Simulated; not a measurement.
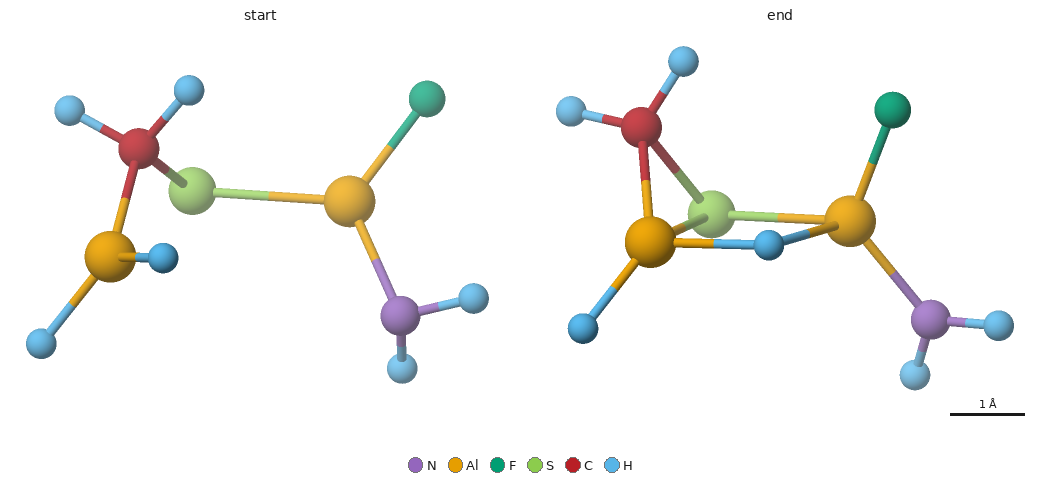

The structure of CH$_{6}$Al$_{2}$FNS before (left) and after (right) a relaxation, at one scale.

The picture is a ball-and-stick view, seen at a tilt.

The run was meant to prepare an end point of a later path (inversion) calculation, from a guessed geometry; whether the relaxed structure still is that end point isn't judged here.

Level of theory: RKS PBE0-D4/6-31G. Set-up: no spin polarisation; force threshold 0.015 eV/Å; at most 40 steps.

### Describe what moved and what it gained.

The atom that moves furthest after the best rigid fit is the F atom (1.74 Å). By element the largest moves are F 1.74 Å, H 1.71 Å, Al 0.91 Å, C 0.41 Å, N 0.41 Å, S 0.40 Å. Among the contacts that change: Al–H 4.435 → 1.885 Å, Al–Al 3.971 → 2.928 Å, Al–S 3.217 → 2.543 Å, Al–N 1.913 → 1.780 Å. New bonds form: Al–H (4.44 → 1.89 Å). Among the angles between lasting bonds that change: S–C–Al 113.4° → 81.2°, Al–N–H 103.5° → 124.1°, C–Al–H 120.3° → 138.8°. Over 23 geometry steps the energy falls by 161.7 kJ/mol. The largest force component goes from 3 to 0.0064 eV/Å. The run took 59 s on 1 thread of AMD EPYC 9R45 96-Core Processor (Zen 5), with other jobs on the host, peak memory 0.24 GiB.
